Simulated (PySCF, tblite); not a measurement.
# C4H22N2Si4, a complex of two parts: infrared bands, interaction energy, NMR shifts and core binding energies, part 2 of 4

tblite 0.8.0 and PySCF 2.14.0. Atoms count from 0, parts from 1. Earlier steps stand in the parts before.

## 4. Counterpoise and decomposition: PBE0-D3(BJ)/def2-SVP

Job settings and geometry (Å):

```
{"job": {"kind": "inter", "xc": "PBE0", "basis": "def2-SVP", "disp": "d3bj", "pairs": false}, "charge": 0, "multiplicity": 1, "parts": [{"atoms": "0-15", "charge": 0, "multiplicity": 1}, {"atoms": "16-31", "charge": 0, "multiplicity": 1}]}
N     -1.607893     0.633965     1.425453
C     -0.252296     1.111942     1.212636
C      0.100853     0.847693    -0.243396
Si    -0.580915    -0.894100    -0.629998
Si     1.934310     1.150551    -0.605761
H     -2.265893     1.231721     0.932910
H     -1.857134     0.639907     2.409120
H      0.409082     0.529567     1.862427
H     -0.113965     2.175770     1.476677
H     -0.471378     1.550315    -0.859391
H     -0.229793    -1.806136     0.456420
H     -2.020602    -0.897543    -0.878250
H      0.080993    -1.362124    -1.859914
H      2.767504     0.215762     0.154568
H      2.189816     1.007664    -2.039069
H      2.298429     2.516941    -0.202503
N     -2.887156     3.732715     0.838749
C     -1.958013     4.303589    -0.126903
C     -2.612399     4.327397    -1.501374
Si    -3.688818     2.761287    -1.696324
Si    -1.309999     4.560320    -2.865004
H     -3.693930     4.340415     0.940322
H     -2.452114     3.648063     1.752959
H     -1.078309     3.654114    -0.147627
H     -1.608897     5.311767     0.156305
H     -3.294708     5.184225    -1.537250
H     -2.918631     1.561934    -1.383288
H     -4.897364     2.828311    -0.871797
H     -4.118476     2.706432    -3.100104
H     -0.403077     3.410502    -2.894367
H     -1.983227     4.722324    -4.153953
H     -0.524724     5.769697    -2.586475
```

Level: PBE0-D3(BJ)/def2-SVP interaction energy, counterpoise and uncorrected, gas phase.

Standard output:

```text
part 1, own basis, geometry of the cluster
coarse grid: 13304 points
cycle   1  E = -715.7341885215  dE =  1.165e-01  |g| = 3.776e-01  |ddm| = 3.654e+00
cycle   2  E = -715.7172210738  dE =  1.697e-02  |g| = 4.597e-01  |ddm| = 8.666e-01
cycle   3  E = -715.7696900059  dE = -5.247e-02  |g| = 3.984e-02  |ddm| = 5.153e-01
cycle   4  E = -715.7701236710  dE = -4.337e-04  |g| = 7.046e-03  |ddm| = 5.897e-02
cycle   5  E = -715.7701345566  dE = -1.089e-05  |g| = 3.574e-03  |ddm| = 1.233e-02
cycle   6  E = -715.7701375171  dE = -2.961e-06  |g| = 6.967e-04  |ddm| = 3.702e-03
final grid: 116352 points
cycle   7  E = -715.8561424560  dE = -1.577e-05  |g| = 6.583e-03  |ddm| = 1.952e-02
cycle   8  E = -715.8561339777  dE =  8.478e-06  |g| = 8.859e-03  |ddm| = 1.563e-02
cycle   9  E = -715.8561531473  dE = -1.917e-05  |g| = 2.798e-04  |ddm| = 9.122e-03
cycle  10  E = -715.8561531655  dE = -1.819e-08  |g| = 1.106e-04  |ddm| = 3.990e-04
cycle  11  E = -715.8561531683  dE = -2.826e-09  |g| = 2.788e-05  |ddm| = 1.250e-04
cycle  12  E = -715.8561531685  dE = -1.953e-10  |g| = 6.072e-06  |ddm| = 3.954e-05
converged SCF energy = -715.8561531685

part 2, own basis, geometry of the cluster
coarse grid: 13304 points
cycle   1  E = -715.7339341694  dE =  1.039e-01  |g| = 3.800e-01  |ddm| = 3.657e+00
cycle   2  E = -715.7166139484  dE =  1.732e-02  |g| = 4.634e-01  |ddm| = 8.754e-01
cycle   3  E = -715.7698523545  dE = -5.324e-02  |g| = 3.908e-02  |ddm| = 5.168e-01
cycle   4  E = -715.7702640064  dE = -4.117e-04  |g| = 7.290e-03  |ddm| = 5.718e-02
cycle   5  E = -715.7702748841  dE = -1.088e-05  |g| = 4.050e-03  |ddm| = 1.265e-02
cycle   6  E = -715.7702786858  dE = -3.802e-06  |g| = 6.889e-04  |ddm| = 4.203e-03
final grid: 116352 points
cycle   7  E = -715.8560594132  dE = -1.738e-05  |g| = 6.655e-03  |ddm| = 2.406e-02
cycle   8  E = -715.8560509887  dE =  8.425e-06  |g| = 8.874e-03  |ddm| = 1.580e-02
cycle   9  E = -715.8560704759  dE = -1.949e-05  |g| = 3.102e-04  |ddm| = 9.152e-03
cycle  10  E = -715.8560704978  dE = -2.189e-08  |g| = 1.261e-04  |ddm| = 4.140e-04
cycle  11  E = -715.8560705015  dE = -3.722e-09  |g| = 2.789e-05  |ddm| = 1.391e-04
cycle  12  E = -715.8560705017  dE = -2.037e-10  |g| = 7.723e-06  |ddm| = 4.452e-05
converged SCF energy = -715.8560705017

part 1, own basis, relaxed alone
coarse grid: 13304 points
cycle   1  E = -715.7344910893  dE =  1.143e-01  |g| = 3.780e-01  |ddm| = 3.656e+00
cycle   2  E = -715.7173261921  dE =  1.716e-02  |g| = 4.608e-01  |ddm| = 8.715e-01
cycle   3  E = -715.7700491970  dE = -5.272e-02  |g| = 3.960e-02  |ddm| = 5.185e-01
cycle   4  E = -715.7704770837  dE = -4.279e-04  |g| = 7.041e-03  |ddm| = 5.862e-02
cycle   5  E = -715.7704876850  dE = -1.060e-05  |g| = 3.701e-03  |ddm| = 1.229e-02
cycle   6  E = -715.7704908547  dE = -3.170e-06  |g| = 6.911e-04  |ddm| = 3.827e-03
final grid: 116352 points
cycle   7  E = -715.8561203014  dE = -1.652e-05  |g| = 6.647e-03  |ddm| = 2.159e-02
cycle   8  E = -715.8561118736  dE =  8.428e-06  |g| = 8.891e-03  |ddm| = 1.591e-02
cycle   9  E = -715.8561312052  dE = -1.933e-05  |g| = 3.142e-04  |ddm| = 9.191e-03
cycle  10  E = -715.8561312279  dE = -2.269e-08  |g| = 1.158e-04  |ddm| = 4.391e-04
cycle  11  E = -715.8561312310  dE = -3.100e-09  |g| = 2.909e-05  |ddm| = 1.306e-04
cycle  12  E = -715.8561312312  dE = -2.246e-10  |g| = 6.660e-06  |ddm| = 4.603e-05
converged SCF energy = -715.8561312312

part 2, own basis, relaxed alone: E = -715.8561312312 (as before)

cluster
final grid: 232704 points
cycle   1  E = -1431.7161601197  dE = -5.365e-03  |g| = 1.949e-02  |ddm| = 5.003e-01
cycle   2  E = -1431.7162376294  dE = -7.751e-05  |g| = 1.522e-02  |ddm| = 6.597e-02
cycle   3  E = -1431.7163024690  dE = -6.484e-05  |g| = 3.304e-03  |ddm| = 2.503e-02
cycle   4  E = -1431.7163049318  dE = -2.463e-06  |g| = 1.198e-03  |ddm| = 4.667e-03
cycle   5  E = -1431.7163052989  dE = -3.671e-07  |g| = 2.928e-04  |ddm| = 1.952e-03
cycle   6  E = -1431.7163053239  dE = -2.502e-08  |g| = 5.332e-05  |ddm| = 4.561e-04
cycle   7  E = -1431.7163053246  dE = -7.049e-10  |g| = 1.690e-05  |ddm| = 7.464e-05
converged SCF energy = -1431.7163053246

part 1 in the basis of the cluster
final grid: 232704 points
cycle   1  E = -715.8573277895  dE = -1.172e-03  |g| = 3.914e-03  |ddm| = 2.276e-01
cycle   2  E = -715.8573348990  dE = -7.110e-06  |g| = 3.249e-03  |ddm| = 1.516e-02
cycle   3  E = -715.8573370584  dE = -2.159e-06  |g| = 1.103e-03  |ddm| = 4.140e-03
cycle   4  E = -715.8573373409  dE = -2.826e-07  |g| = 1.139e-04  |ddm| = 1.325e-03
cycle   5  E = -715.8573373445  dE = -3.508e-09  |g| = 2.608e-05  |ddm| = 2.183e-04
cycle   6  E = -715.8573373446  dE = -1.901e-10  |g| = 1.039e-05  |ddm| = 4.640e-05
converged SCF energy = -715.8573373446

part 2 in the basis of the cluster
final grid: 232704 points
cycle   1  E = -715.8576808249  dE = -1.608e-03  |g| = 6.471e-03  |ddm| = 2.805e-01
cycle   2  E = -715.8576938234  dE = -1.300e-05  |g| = 6.297e-03  |ddm| = 2.359e-02
cycle   3  E = -715.8577026242  dE = -8.801e-06  |g| = 1.386e-03  |ddm| = 7.514e-03
cycle   4  E = -715.8577031117  dE = -4.876e-07  |g| = 2.389e-04  |ddm| = 2.019e-03
cycle   5  E = -715.8577031272  dE = -1.548e-08  |g| = 4.540e-05  |ddm| = 3.646e-04
cycle   6  E = -715.8577031277  dE = -4.788e-10  |g| = 1.750e-05  |ddm| = 6.209e-05
converged SCF energy = -715.8577031277

Interaction energy (kcal/mol)
  counterpoise       -5.193
  uncorrected        -6.957
  dispersion part    -4.399
  deformation         0.050
  binding            -5.143

Decomposition of the uncorrected value (kcal/mol)
  electrostatic      -2.737
  Pauli               3.636
  orbital            -3.457
  dispersion         -4.399

Charge of each part in the cluster: -0.007 0.007
```

Wall time 94 s (1 thread of Arm Neoverse V1, shared host); peak memory 1 GiB.

Contacts at this geometry (a selection, picked against the atoms' radii; other short pairs can be missing):

| atoms | distance (Å) | kind (by distance and angle) | angle (°) |
| --- | --- | --- | --- |
| H5···N16 | 2.58 | inside the van der Waals sum | – |

The decomposition goes in steps from the parts' own densities: electrostatics between them unchanged, then the rise on making their orbitals orthogonal (called Pauli here; it holds the exchange-correlation between the parts too, so it can be small or negative at long range), then orbital relaxation, then the dispersion term. Charges of the parts share the cluster's density out in proportion to the parts' own densities.

The SCF energies in the log hold no dispersion term; the tabulated energies do.

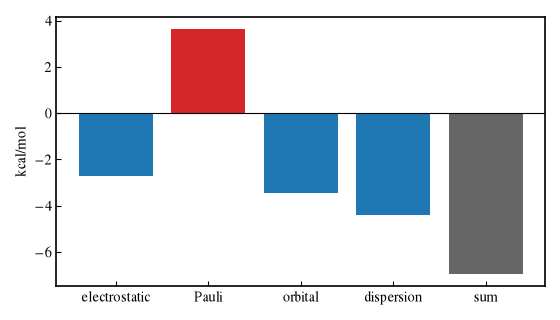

The terms of the uncorrected interaction energy.

The parts:

| part | SMILES | deformation (kcal/mol) | HOMO alone (eV) | charge in the cluster (e) |
| --- | --- | --- | --- | --- |
| 1 | NCC([SiH3])[SiH3] | -0.01 | -7.11 | -0.007 |
| 2 | NCC([SiH3])[SiH3] | 0.06 | -7.11 | 0.007 |

## 5. Shielding tensors: PBE0/pcSseg-1

The job, as its differences from that of step 4:

```diff
@@ -1,2 +1,2 @@
-{"job": {"kind": "inter", "xc": "PBE0", "basis": "def2-SVP", "disp": "d3bj", "pairs": false}, "charge": 0, "multiplicity": 1, "parts": [{"atoms": "0-15", "charge": 0, "multiplicity": 1}, {"atoms": "16-31", "charge": 0, "multiplicity": 1}]}
+{"job": {"kind": "nmr", "xc": "PBE0", "basis": "pcSseg-1"}, "charge": 0, "multiplicity": 1, "parts": [{"atoms": "0-15", "charge": 0, "multiplicity": 1}, {"atoms": "16-31", "charge": 0, "multiplicity": 1}]}
 N     -1.607893     0.633965     1.425453
```

Method: GIAO PBE0/pcSseg-1 NMR shielding, non-relativistic, gas phase.

Standard output:

```text
coarse grid: 26608 points
cycle   1  E = -1432.0762283269  dE =  3.028e-01  |g| = 5.557e-01  |ddm| = 4.857e+00
cycle   2  E = -1432.0345576740  dE =  4.167e-02  |g| = 6.921e-01  |ddm| = 1.160e+00
cycle   3  E = -1432.1494386662  dE = -1.149e-01  |g| = 6.373e-02  |ddm| = 7.325e-01
cycle   4  E = -1432.1504487887  dE = -1.010e-03  |g| = 1.149e-02  |ddm| = 9.160e-02
cycle   5  E = -1432.1504740806  dE = -2.529e-05  |g| = 5.665e-03  |ddm| = 2.039e-02
cycle   6  E = -1432.1504816460  dE = -7.565e-06  |g| = 9.725e-04  |ddm| = 5.698e-03
final grid: 232704 points
cycle   7  E = -1432.2023048371  dE = -6.056e-05  |g| = 1.031e-02  |ddm| = 4.346e-02
cycle   8  E = -1432.2022839090  dE =  2.093e-05  |g| = 1.393e-02  |ddm| = 2.247e-02
cycle   9  E = -1432.2023301383  dE = -4.623e-05  |g| = 6.262e-04  |ddm| = 1.335e-02
cycle  10  E = -1432.2023302174  dE = -7.908e-08  |g| = 2.081e-04  |ddm| = 8.938e-04
cycle  11  E = -1432.2023302270  dE = -9.642e-09  |g| = 6.389e-05  |ddm| = 2.306e-04
cycle  12  E = -1432.2023302280  dE = -9.586e-10  |g| = 1.406e-05  |ddm| = 8.138e-05
converged SCF energy = -1432.2023302280

GIAO shielding tensors (ppm)
atom      isotropic    diamagn.    paramagn.     s11        s22        s33       span
  0 N      212.366     319.418    -107.052    186.697    211.189    239.211     52.514
  1 C      140.352     248.573    -108.220    125.618    137.748    157.691     32.073
  2 C      178.919     259.383     -80.464    162.616    173.586    200.554     37.939
  3 Si     423.990     880.905    -456.915    388.376    413.882    469.713     81.337
  4 Si     421.720     881.293    -459.573    392.433    398.173    474.554     82.121
  5 H       29.826      34.485      -4.659     23.094     26.824     39.561     16.467
  6 H       30.652      32.468      -1.815     23.791     26.747     41.418     17.627
  7 H       29.213      33.185      -3.972     24.475     28.698     34.466      9.991
  8 H       28.309      33.853      -5.544     24.530     27.783     32.615      8.085
  9 H       30.892      36.056      -5.163     25.627     28.037     39.012     13.385
 10 H       27.963      30.801      -2.838     24.458     25.645     33.785      9.327
 11 H       27.144      30.807      -3.663     23.055     26.840     31.536      8.480
 12 H       27.955      30.998      -3.044     24.609     25.899     33.356      8.747
 13 H       28.016      30.081      -2.064     24.268     25.999     33.782      9.515
 14 H       27.770      29.871      -2.102     24.545     25.537     33.226      8.681
 15 H       27.858      30.339      -2.481     24.061     26.697     32.814      8.753
 16 N      209.644     316.448    -106.804    184.033    209.613    235.286     51.253
 17 C      141.314     247.467    -106.154    126.221    137.958    159.762     33.540
 18 C      180.106     261.060     -80.954    163.055    174.023    203.240     40.184
 19 Si     424.048     879.960    -455.912    395.149    411.290    465.704     70.555
 20 Si     418.701     879.227    -460.527    387.138    397.503    471.460     84.321
 21 H       31.097      30.913       0.184     24.494     29.085     39.712     15.218
 22 H       30.344      32.737      -2.394     23.875     27.561     39.596     15.721
 23 H       29.266      35.724      -6.458     24.230     28.873     34.695     10.466
 24 H       28.144      30.317      -2.173     22.711     27.560     34.160     11.449
 25 H       31.047      27.037       4.011     26.999     28.119     38.023     11.024
 26 H       27.699      31.058      -3.359     23.060     26.161     33.876     10.816
 27 H       27.339      30.900      -3.561     23.514     25.767     32.736      9.222
 28 H       27.942      30.441      -2.499     24.618     25.712     33.496      8.877
 29 H       28.003      28.970      -0.967     23.554     27.798     32.658      9.105
 30 H       27.703      28.519      -0.817     24.058     25.247     33.803      9.745
 31 H       27.750      28.435      -0.685     24.524     25.256     33.471      8.947

== part 1 alone, relaxed ==
coarse grid: 13304 points
cycle   1  E = -716.0361444181  dE =  1.396e-01  |g| = 3.967e-01  |ddm| = 3.414e+00
cycle   2  E = -716.0153206372  dE =  2.082e-02  |g| = 4.931e-01  |ddm| = 8.191e-01
cycle   3  E = -716.0736851335  dE = -5.836e-02  |g| = 4.347e-02  |ddm| = 5.127e-01
cycle   4  E = -716.0741464290  dE = -4.613e-04  |g| = 6.997e-03  |ddm| = 5.674e-02
cycle   5  E = -716.0741554457  dE = -9.017e-06  |g| = 3.203e-03  |ddm| = 1.112e-02
cycle   6  E = -716.0741577657  dE = -2.320e-06  |g| = 6.703e-04  |ddm| = 2.867e-03
final grid: 116352 points
cycle   7  E = -716.0994931192  dE = -2.081e-05  |g| = 6.752e-03  |ddm| = 2.041e-02
cycle   8  E = -716.0994842381  dE =  8.881e-06  |g| = 9.122e-03  |ddm| = 1.466e-02
cycle   9  E = -716.0995038218  dE = -1.958e-05  |g| = 3.744e-04  |ddm| = 8.522e-03
cycle  10  E = -716.0995038466  dE = -2.483e-08  |g| = 1.263e-04  |ddm| = 4.442e-04
cycle  11  E = -716.0995038501  dE = -3.447e-09  |g| = 3.642e-05  |ddm| = 1.208e-04
cycle  12  E = -716.0995038504  dE = -3.092e-10  |g| = 6.726e-06  |ddm| = 4.464e-05
converged SCF energy = -716.0995038504

GIAO shielding tensors (ppm)
atom      isotropic    diamagn.    paramagn.     s11        s22        s33       span
  0 N      211.268     315.241    -103.973    183.308    214.835    235.660     52.352
  1 C      140.794     245.895    -105.101    123.895    140.134    158.353     34.457
  2 C      179.391     256.168     -76.778    160.614    174.383    203.175     42.561
  3 Si     424.007     879.209    -455.202    391.067    411.881    469.072     78.005
  4 Si     420.390     879.978    -459.589    390.454    396.865    473.850     83.395
  5 H       31.230      32.049      -0.820     25.307     29.408     38.974     13.667
  6 H       30.284      30.350      -0.067     23.090     26.572     41.190     18.101
  7 H       29.251      31.742      -2.491     24.427     29.569     33.757      9.330
  8 H       28.159      30.917      -2.759     22.142     28.189     34.145     12.003
  9 H       31.106      33.236      -2.130     27.453     29.012     36.854      9.401
 10 H       27.928      29.263      -1.335     24.693     25.984     33.107      8.414
 11 H       27.378      29.311      -1.933     23.196     26.194     32.744      9.548
 12 H       27.987      29.483      -1.496     24.431     26.380     33.151      8.719
 13 H       28.008      29.226      -1.218     24.566     26.389     33.070      8.503
 14 H       27.759      29.057      -1.298     24.214     25.669     33.394      9.180
 15 H       27.780      29.044      -1.264     24.195     25.771     33.374      9.179
```

It took 2.7 min on 1 thread of Arm Neoverse V1, shared host; peak memory 1.7 GiB.

The references, computed at this level on geometries of the same kind, shield at (ppm): 1H TMS 31.72, 13C TMS 186.9, 29Si TMS 349.2, 15N NH3 267.7. Their shielding less the atom's gives the shift. The references are single molecules in the gas phase, so shifts against H2O, NH3, PH3, H3PO4 or CFCl3 are not on the usual liquid scales and can be off by tens of ppm.

| atoms | environment | σ (ppm) | δ (ppm) |
| --- | --- | --- | --- |
| C1 | carbon bonded to C, N, 2 H | 140.4 | 46.6 |
| C17 | carbon bonded to C, N, 2 H | 141.3 | 45.6 |
| C2 | carbon bonded to C, 2 Si, H | 178.9 | 8.0 |
| C18 | carbon bonded to C, 2 Si, H | 180.1 | 6.8 |
| H11 | hydrogen on a silicon bonded to C | 27.14 | 4.57 |
| H27 | hydrogen on a silicon bonded to C | 27.34 | 4.38 |
| H26 | hydrogen on a silicon bonded to C | 27.70 | 4.02 |
| H30 | hydrogen on a silicon bonded to C | 27.70 | 4.01 |
| H31 | hydrogen on a silicon bonded to C | 27.75 | 3.97 |
| H14 | hydrogen on a silicon bonded to C | 27.77 | 3.95 |
| H15 | hydrogen on a silicon bonded to C | 27.86 | 3.86 |
| H28 | hydrogen on a silicon bonded to C | 27.94 | 3.78 |
| H12 | hydrogen on a silicon bonded to C | 27.95 | 3.76 |
| H10 | hydrogen on a silicon bonded to C | 27.96 | 3.75 |
| H29 | hydrogen on a silicon bonded to C | 28.00 | 3.71 |
| H13 | hydrogen on a silicon bonded to C | 28.02 | 3.70 |
| H24 | hydrogen on a carbon bonded to C, N | 28.14 | 3.57 |
| H8 | hydrogen on a carbon bonded to C, N | 28.31 | 3.41 |
| H7 | hydrogen on a carbon bonded to C, N | 29.21 | 2.50 |
| H23 | hydrogen on a carbon bonded to C, N | 29.27 | 2.45 |
| H5 | hydrogen on a nitrogen bonded to C | 29.83 | 1.89 |
| H22 | hydrogen on a nitrogen bonded to C | 30.34 | 1.37 |
| H6 | hydrogen on a nitrogen bonded to C | 30.65 | 1.06 |
| H9 | hydrogen on a carbon bonded to C, 2 Si | 30.89 | 0.82 |
| H25 | hydrogen on a carbon bonded to C, 2 Si | 31.05 | 0.67 |
| H21 | hydrogen on a nitrogen bonded to C | 31.10 | 0.62 |
| N16 | nitrogen bonded to C, 2 H | 209.6 | 58.1 |
| N0 | nitrogen bonded to C, 2 H | 212.4 | 55.4 |
| Si20 | silicon bonded to C, 3 H | 418.7 | -69.5 |
| Si4 | silicon bonded to C, 3 H | 421.7 | -72.6 |
| Si3 | silicon bonded to C, 3 H | 424.0 | -74.8 |
| Si19 | silicon bonded to C, 3 H | 424.0 | -74.9 |

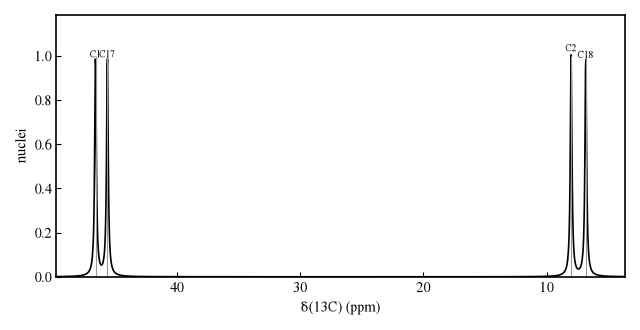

13C lines at the computed shifts, without couplings. Lines are broadened to a width of 0.16 ppm (Lorentzian).

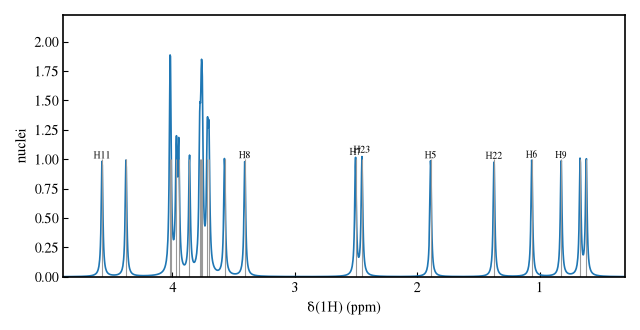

1H lines at the computed shifts, without couplings. Lines are broadened to a width of 0.02 ppm (Lorentzian).

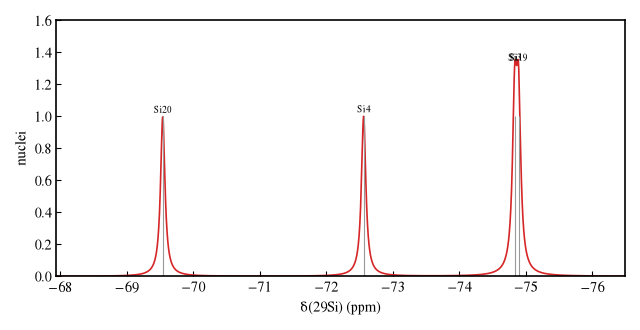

29Si lines at the computed shifts, without couplings. Lines are broadened to a width of 0.08 ppm (Lorentzian).

The run also stored atomic charges by several schemes (e):

| atoms | Mulliken | IAO | Hirshfeld | ESP fit |
| --- | --- | --- | --- | --- |
| N0 | -0.47 | -0.56 | -0.20 | -0.77 |
| C1 | -0.05 | -0.13 | -0.03 | 0.10 |
| C2 | -0.87 | -0.65 | -0.20 | -0.28 |
| Si3 | 0.56 | 0.60 | 0.28 | 0.28 |
| Si4 | 0.51 | 0.59 | 0.30 | 0.28 |
| N16 | -0.47 | -0.56 | -0.20 | -0.87 |
| C17 | -0.05 | -0.13 | -0.03 | 0.27 |
| C18 | -0.85 | -0.65 | -0.20 | -0.34 |
| Si19 | 0.54 | 0.60 | 0.29 | 0.31 |
| Si20 | 0.50 | 0.60 | 0.31 | 0.27 |

Mulliken charges:

N0 -0.47; C1 -0.05; C2 -0.87; Si3 0.56; Si4 0.51; H5 0.22; H6 0.17; H7 0.13; H8 0.11; H9 0.21; H10 -0.08; H11 -0.07; H12 -0.11; H13 -0.08; H14 -0.07; H15 -0.09; N16 -0.47; C17 -0.05; C18 -0.85; Si19 0.54; Si20 0.50; H21 0.18; H22 0.18; H23 0.15; H24 0.12; H25 0.17; H26 -0.10; H27 -0.08; H28 -0.09; H29 -0.08; H30 -0.07; H31 -0.08

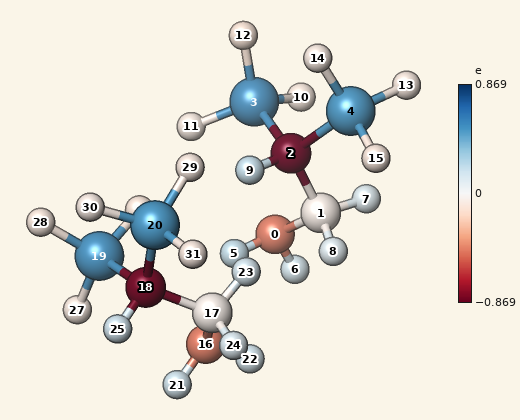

Mulliken charges, as colours on the atoms.

Mayer bond orders: N0–C1 1.03, C1–C2 1.00, C2–Si3 0.85, C2–Si4 0.91, N16–C17 1.02, C17–C18 1.00, C18–Si19 0.86, C18–Si20 0.90.

Against the parts alone, each relaxed by itself:

| atom | σ alone (ppm) | σ in the cluster | shift on binding (ppm) |
| --- | --- | --- | --- |
| Si20 | 420.39 | 418.70 | +1.69 |
| N16 | 211.27 | 209.64 | +1.62 |
| Si4 | 420.39 | 421.72 | -1.33 |
| N0 | 211.27 | 212.37 | -1.10 |
| C18 | 179.39 | 180.11 | -0.72 |
| H5 | 31.23 | 29.83 | +1.40 |
| H6 | 30.28 | 30.65 | -0.37 |
| H11 | 27.38 | 27.14 | +0.23 |
| H26 | 27.93 | 27.70 | +0.23 |

(Part 2 of 4 ends here.)
